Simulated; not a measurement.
Geometry relaxation of LaCO (part 1 of 2)

- system: LaCO (R-3m, 6 atoms in the cell)
- method: DFT, r2SCAN+rVV10, plane waves, PAW, no spin polarisation

The structure was built on a prototype by a generator; it need not be a known phase. The geometry comes from this level: PBEsol. Figures and captions count atoms from 1; the log counts them from 0 in places.

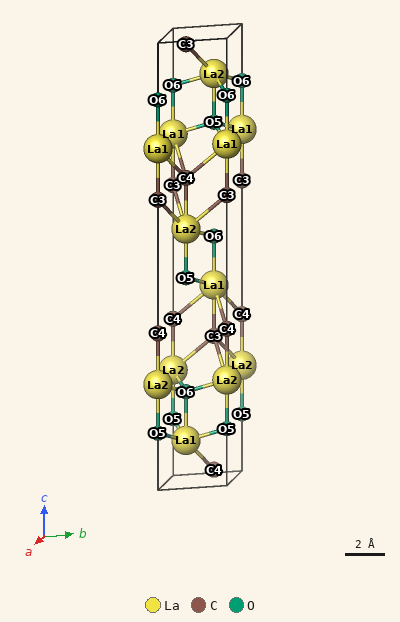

**Figure 1.** The starting structure (ball-and-stick view of the cell 3 times as large as that of the calculation, set on its symmetry axes, seen slightly off an axis; atoms are numbered from 1 in the order of the input). An atom can appear more than once, as a periodic image.

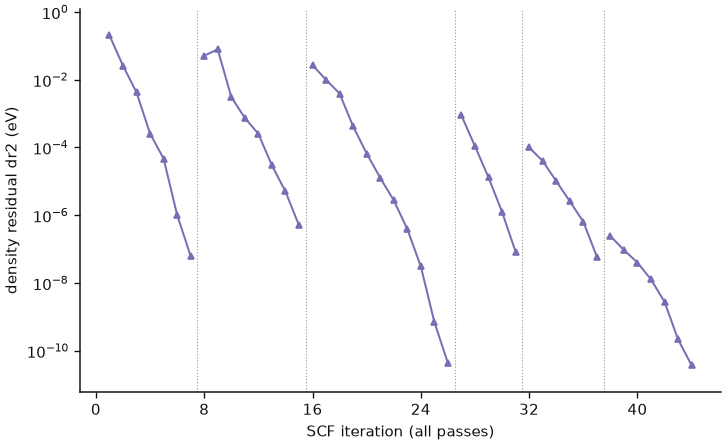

**Figure 2.** Convergence of the self-consistent field: density residual dr2 against the SCF iteration. The dotted lines part the SCF passes of the relaxation: geometry steps, rejected trials and re-solves on a re-selected basis. The 6 passes take 5 to 11 iterations each, 44 in all.

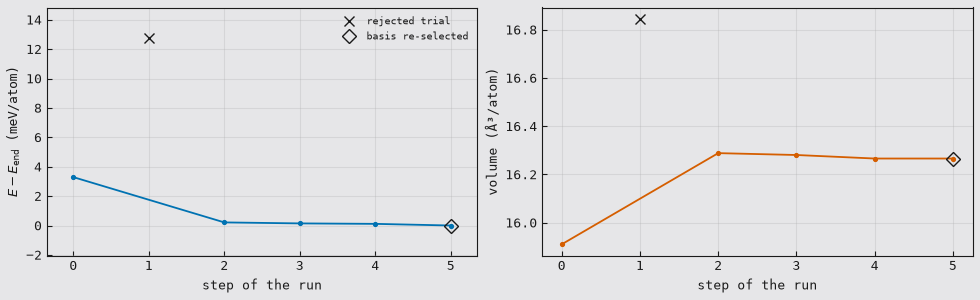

**Figure 3.** Progress of the relaxation, step by step (the first geometry is step 0 here and step 1 in the log).

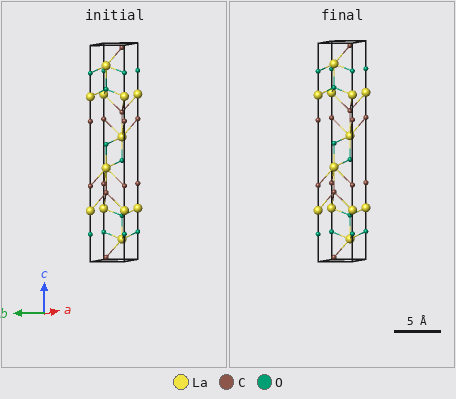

**Figure 4.** Before (left) and after (right) the relaxation, at one scale (ball-and-stick view of the cell 3 times as large as that of the calculation, set on its symmetry axes, seen at an oblique angle). The largest moves relative to the cell, 0.005 Å, are those of C3 and C4. Largest moves by element: C 0.005 Å, La 0.005 Å, O 0.001 Å. The volume changes by +2.2 %, with a = b 3.741 → 3.765 Å (+0.6 %), c 23.626 → 23.855 Å (+1.0 %). Among the contacts that change: La1–C3 2.698 → 2.734 Å, La1–C4 2.868 → 2.890 Å, La1–O6 2.573 → 2.592 Å, La1–O5 2.276 → 2.290 Å. The space group stays R-3m (No. 166). The energy falls by 3.2 meV per atom in 4 geometry steps. The largest force component goes from 0.15 to 0.0054 eV/Å. The pressure goes from 2.82 to 0.01 GPa. The line search rejected the trial step at point 1 (counted from 0) and went back. A last SCF at the same geometry on a re-selected plane-wave basis shifts the energy by −0.1 meV per atom. (Atoms are counted from 1 in the order of the input.)

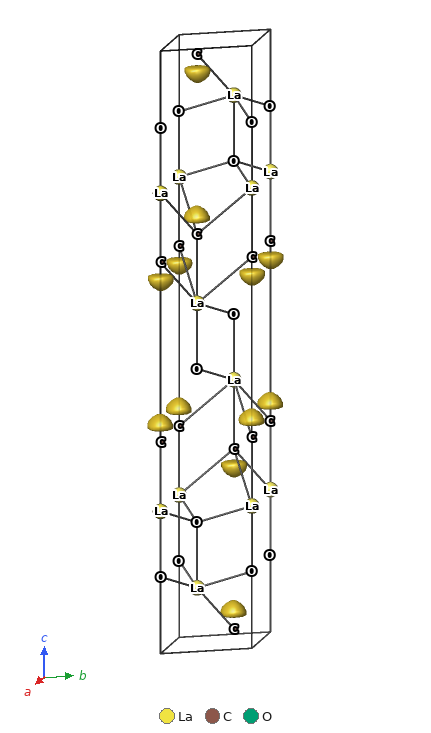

**Figure 5.** Isosurface of the ELF at 0.9 (yellow), seen slightly off an axis. Core shells and regions of very low density are left out. Sticks mark near contacts. The outline is the cell set on symmetry axes. Profiles from the grid: La–O (2.29 Å): the ELF peaks at about 0.80 in the valence shell of O, 0.6 Å from its nucleus, and drops to about 0.20 between the two atoms. La–C (2.73 Å): the ELF is about 0.15 at the midpoint, as expected for ionic bonding with no shared pair. The fields are those of the smooth PAW valence density.

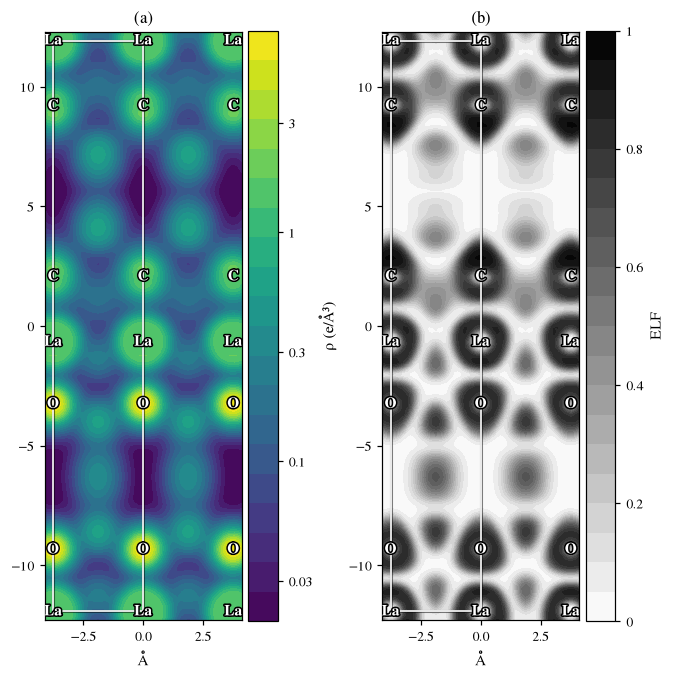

**Figure 6.** (a) valence electron density; (b) electron localisation function on the (010) plane of the conventional cell. La–C (2.73 Å): ρ at the midpoint is about 0.26 e/Å³; the ELF is about 0.15 at the midpoint, which marks a largely ionic contact. Away from the nuclei the density in this plane falls to 0.02 e/Å³ at its lowest. The strong features right at La lie inside the PAW spheres (semicore, d or f shells) and say nothing about bonding.

The input and output of the run follow.

**The input**
```yaml
crystal:
  lattice:
    - [1.8706448216, 1.0800172913, 7.8751911616]
    - [-1.8706448216, 1.0800172913, 7.8751911616]
    - [0.0, -2.1600345827, 7.8751911616]
  atoms:
    - { symbol: La, position: [0.7637052553, 0.7637052553, 0.7637052553] }
    - { symbol: La, position: [0.2362947447, 0.2362947447, 0.2362947447] }
    - { symbol: C, position: [0.6495122142, 0.6495122142, 0.6495122142] }
    - { symbol: C, position: [0.3504877858, 0.3504877858, 0.3504877858] }
    - { symbol: O, position: [0.1274047773, 0.1274047773, 0.1274047773] }
    - { symbol: O, position: [0.8725952227, 0.8725952227, 0.8725952227] }
kpoints:
  mp_grid: { grid: [8, 8, 8] }
hamiltonian:
  xc: r2scan
  dispersion: rvv10
scf:
  occupations: { method: fermi_dirac, width: 0.03 }
relax:
  f_tol: 0.01
  cell: {}
  max_steps: 120
output:
  write_density: true
  write_potential: true
  elf: true
  volumetric_format: npy
```

Command:
```bash
dft run input.yaml --threads 2 --pin off --max-ram 2211MiB --backend cpu --events-out ev --progress --plain --runs-dir out
```

**Output**
```
basis.fft_grid_basis auto: the FFT boxes are laid along the combinations [[1, -1, 0], [0, 1, 0], [0, -1, 1]] of the cell's own vectors, 3.741, 8.166 and 3.741 Å long. The dense box has 32×72×32 points. Along the cell's own vectors, as sized, it would have 72×72×72, 5.06 times as many. Of the 12 symmetry operations that the crystal satisfies within crystal.symmetry.tolerance (time reversal apart; of a slab, those that keep its plane) the dense box along the cell's own vectors carries 12, and the one as laid loses 8 of those. basis.fft_grid_basis: typed keeps the cell's own vectors: state it where this run's energies or levels are differenced outside the engine with another run's, or held beside a run that keeps those vectors. Those combinations have planes normal to reciprocal vector 3, as the cell's own vectors have. Each planar average written beside output.write_density, output.write_potential has a row for each plane of the box: 32. The volumetric files lie along those combinations, not along the cell's own vectors: a cube or XSF file states them, and fields.json those of NumPy files.
Engine: dft, aarch64-unknown-linux-gnu
Pseudopotentials: kind: paw
Pseudopotential: La, paw, valence charge 11, recommended cutoff 500 eV (meta_gga), La.paw
Pseudopotential: C, paw, valence charge 4, recommended cutoff 500 eV (meta_gga), C.paw
Pseudopotential: O, paw, valence charge 6, recommended cutoff 500 eV (meta_gga), O.paw
Functional definition: r2SCAN+rVV10
  parameter k0 = 0.174
  parameter k1 = 0.065
  parameter a1 = 4.9479
  exchange = r2scan_x(k0 = k0, k1 = k1, a1 = a1)
  correlation = r2scan_c + rvv10(11.95, 0.0093)
Crystal: 6 atoms, lattice volume = 95.463 Å³
Basis set: ecut = 500 eV, 2435 PW (Γ), FFT grids on a1−a2, a2, −a2+a3, exchange–correlation on 128×288×128 points (64 copies of the dense FFT grid, shifted against one another)
Bands: 27, of which v1, the nominal top of the filled ones, is band 21 counted from 1 (20 counted from 0)
Symmetry: 12 space group operations
Space group: R-3m (ITA 166), of the structure as read, at distance tolerance 4.6e-5 Å
k-points: 65 of 512
Non-local potential: La, projectors of the file, l = 0: 3, l = 1: 2, l = 2: 2, l = 3: 3
Non-local potential: C, projectors of the file, l = 0: 2, l = 1: 2, l = 2: 1
Non-local potential: O, projectors of the file, l = 0: 2, l = 1: 2, l = 2: 1
PAW form: soft (Blöchl's): semilocal exchange-correlation on the pseudo side does not see the compensation charge
rVV10 density: all electrons in the spheres
PAW frozen core: La, regenerated for the run's functional (the file was generated under x = pbe(κ = 0.804, μ = 0.2195149727645171), c = pbe(β = 0.06672455060314922))
PAW frozen core: C, regenerated for the run's functional (the file was generated under x = pbe(κ = 0.804, μ = 0.2195149727645171), c = pbe(β = 0.06672455060314922))
PAW frozen core: O, regenerated for the run's functional (the file was generated under x = pbe(κ = 0.804, μ = 0.2195149727645171), c = pbe(β = 0.06672455060314922))
PAW one-centre angular grid: La, 974 points (default); XC on 160 Gauss nodes
PAW one-centre angular grid: C, 302 points (default); XC on 239 of its mesh's 2573 points in the sphere
PAW one-centre angular grid: O, 302 points (default); XC on 160 Gauss nodes
Initial density: superposition of atomic densities (neutral atoms: chi_scale 0, normalization atom), corrected by the library's trained network
Initial wavefunctions: pseudopotential atomic-orbital guess
Functional: x = r2scan, c = r2scan + rvv10(b = 11.95, C = 0.0093); τ floored in thin density (d = 2e-4 eV/Å³)
SCF iter   1: F=—  HF=-14165.787272 eV  |F-HF|=—  |Δ(HF+E_count)|=         —  Δρ=1.30e-2  dr2=2.05e-1  dr2_τ=1.92e-1  ethr=1.77e-3  ⟨swp⟩=5.8  Hψ=8364  notcnv=0  defer=4
preconditioner: auto → Resta (q_TF=auto, 2.379 Å⁻¹)  ε∞=4.6  [insulator: Δε(μ)=0.154 eV  Ē_g=12.334 eV  σ=0.030 eV  W_gap=0.78  n_scr=28 (ndim 8)  ℏωp=23.4 eV  f_vac=0.011  D(μ)=0.09/eV (n_scr^D=0)  ε∞_Penn≈4.6]
SCF iter   2: F=—  HF=-14165.940938 eV  |F-HF|=—  |Δ(HF+E_count)|=   1.54e-1  Δρ=6.12e-3  dr2=2.60e-2  dr2_τ=4.38e-3  ethr=4.88e-4  ⟨swp⟩=3.7  Hψ=3986  notcnv=0  defer=105
SCF iter   3: F=—  HF=-14165.934214 eV  |F-HF|=—  |Δ(HF+E_count)|=   6.72e-3  Δρ=1.89e-3  dr2=4.21e-3  dr2_τ=4.16e-4  ethr=6.20e-5  ⟨swp⟩=3.8  Hψ=3435  notcnv=0  defer=105
SCF iter   4: F=—  HF=-14165.933639 eV  |F-HF|=—  |Δ(HF+E_count)|=   5.75e-4  Δρ=6.44e-4  dr2=2.57e-4  dr2_τ=2.62e-5  ethr=1.00e-5  ⟨swp⟩=3.0  Hψ=3057  notcnv=0  defer=105
SCF iter   5: F=—  HF=-14165.933707 eV  |F-HF|=—  |Δ(HF+E_count)|=   6.78e-5  Δρ=2.08e-4  dr2=4.69e-5  dr2_τ=2.84e-6  ethr=6.12e-7  ⟨swp⟩=2.0  Hψ=3182  notcnv=0  defer=105
SCF iter   6: F=—  HF=-14165.933705 eV  |F-HF|=—  |Δ(HF+E_count)|=   2.09e-6  Δρ=2.94e-5  dr2=1.02e-6  dr2_τ=1.02e-7  ethr=1.12e-7  ⟨swp⟩=2.1  Hψ=2896  notcnv=0  defer=105
SCF iter   7: F=-14165.933705 eV  HF=-14165.933705 eV  |F-HF|=2.21e-8  |Δ(HF+E_count)|=   2.33e-7  Δρ=6.59e-6  dr2=6.21e-8  dr2_τ=3.03e-9  ethr=2.38e-10  ⟨swp⟩=8.9  Hψ=12457  notcnv=0
SCF 1 converged in 7 iterations: F = -14165.933705 eV  dr2 = 6.21e-8
  Residual-converged pass: ⟨swp⟩=1.0  Hψ=2018  notcnv=0  max |occ|·‖R‖ = 7.0e-9 eV (tolerance 1.0e-8 eV)  dr2=6.21e-8  dr2_τ=3.03e-9  dr2_onsite=4.26e-9  max |Δocc| = 8.9e-11
  greatest PAW one-centre occupation: 0.968 electrons in one spin orbital (limit 2), on the La atom at site 1 (counted from 0), in its partial waves of l = 0
relax step   1: F+E_penalty+E_count = -14165.93370513 eV  Δ(F+E_penalty+E_count) = +0.000e0 eV  max|allowed force component| = 1.490e-1 eV/Å  Δτ_max = 0.0000 Å  P = +2.819 GPa  Ω = 95.463 Å³  (7 SCF iters, dr2 threshold 1.00e-7 eV, accepted)
Crystal: 6 atoms, lattice volume = 101.073 Å³
Basis set: ecut = 500 eV, 2531 PW (Γ), FFT grids on a1−a2, a2, −a2+a3, exchange–correlation on 128×288×128 points (64 copies of the dense FFT grid, shifted against one another)
rVV10 density: all electrons in the spheres
Initial density: handed on by an earlier stage of this run
Initial wavefunctions: those handed on with the density
iter 1 solved again at ethr=1.19e-4 eV; its pass at ethr=3.10e-3 eV (dr2=5.00e-2 eV) is discarded
SCF iter   1: F=—  HF=-14165.738643 eV  |F-HF|=—  |Δ(HF+E_count)|=         —  Δρ=5.66e-3  dr2=5.13e-2  dr2_τ=9.16e-2  ethr=1.19e-4  ⟨swp⟩=2.9  Hψ=14120  notcnv=0
preconditioner: auto → LDOS  [metal: Δε(μ)=0.038 eV  Ē_g=12.100 eV  σ=0.030 eV  W_gap=0.28  n_scr=30 (ndim 8)  ℏωp=22.8 eV  f_vac=0.021  D(μ)=0.56/eV (n_scr^D=2)  β→1.0]
SCF iter   2: F=—  HF=-14165.896675 eV  |F-HF|=—  |Δ(HF+E_count)|=   1.58e-1  Δρ=6.25e-3  dr2=7.86e-2  dr2_τ=3.27e-3  ethr=1.19e-4  ⟨swp⟩=5.0  Hψ=4077  notcnv=0
preconditioner: auto → Kerker (q_TF=auto, 2.357 Å⁻¹)  [metal: Δε(μ)=0.062 eV  Ē_g=12.019 eV  σ=0.030 eV  W_gap=0.39  n_scr=30 (ndim 8)  ℏωp=22.8 eV  f_vac=0.009  D(μ)=0.48/eV (n_scr^D=2)  β→0.5]
SCF iter   3: F=—  HF=-14165.877138 eV  |F-HF|=—  |Δ(HF+E_count)|=   1.95e-2  Δρ=1.43e-3  dr2=3.09e-3  dr2_τ=7.41e-5  ethr=1.19e-4  ⟨swp⟩=3.7  Hψ=3926  notcnv=0  defer=103
SCF iter   4: F=—  HF=-14165.876825 eV  |F-HF|=—  |Δ(HF+E_count)|=   3.14e-4  Δρ=4.60e-4  dr2=7.42e-4  dr2_τ=1.68e-5  ethr=7.36e-6  ⟨swp⟩=2.0  Hψ=2473  notcnv=0  defer=103
SCF iter   5: F=—  HF=-14165.876784 eV  |F-HF|=—  |Δ(HF+E_count)|=   4.05e-5  Δρ=2.08e-4  dr2=2.54e-4  dr2_τ=2.89e-6  ethr=1.77e-6  ⟨swp⟩=1.8  Hψ=2137  notcnv=0  defer=103
SCF iter   6: F=—  HF=-14165.876735 eV  |F-HF|=—  |Δ(HF+E_count)|=   4.91e-5  Δρ=7.99e-5  dr2=2.96e-5  dr2_τ=3.20e-7  ethr=6.04e-7  ⟨swp⟩=2.3  Hψ=2505  notcnv=0  defer=103
SCF iter   7: F=—  HF=-14165.876730 eV  |F-HF|=—  |Δ(HF+E_count)|=   5.22e-6  Δρ=5.53e-5  dr2=5.03e-6  dr2_τ=2.30e-7  ethr=7.04e-8  ⟨swp⟩=2.1  Hψ=2519  notcnv=0  defer=103
SCF iter   8: F=-14165.876729 eV  HF=-14165.876729 eV  |F-HF|=2.94e-7  |Δ(HF+E_count)|=   6.33e-7  Δρ=2.14e-5  dr2=5.04e-7  dr2_τ=3.61e-8  ethr=1.43e-9  ⟨swp⟩=8.0  Hψ=13356  notcnv=0
SCF 2 converged in 8 iterations: F = -14165.876729 eV  dr2 = 5.04e-7
relax step   2: F+E_penalty+E_count = -14165.87672886 eV  Δ(F+E_penalty+E_count) = +5.698e-2 eV  max|allowed force component| = 5.468e-1 eV/Å  Δτ_max = 0.0419 Å  P = -3.482 GPa  Ω = 101.073 Å³  energy of the carried Pulay correction = -1.842e-3 eV  (8 SCF iters, dr2 threshold 6.00e-7 eV, rejected (line search))
Crystal: 6 atoms, lattice volume = 97.731 Å³
Basis set: ecut = 500 eV, 2465 PW (Γ), FFT grids on a1−a2, a2, −a2+a3, exchange–correlation on 128×288×128 points (64 copies of the dense FFT grid, shifted against one another)
rVV10 density: all electrons in the spheres
iter 1 solved again at ethr=6.24e-5 eV; its pass at ethr=3.10e-3 eV (dr2=2.62e-2 eV) is discarded
```

Time and hardware: the r2SCAN+rVV10 relaxation behind this (6 atoms in its input) took 2 min of wall time on 2 threads of Arm Neoverse V2, with a peak memory of 0.85 GiB. The host was shared, and the program was a development build.
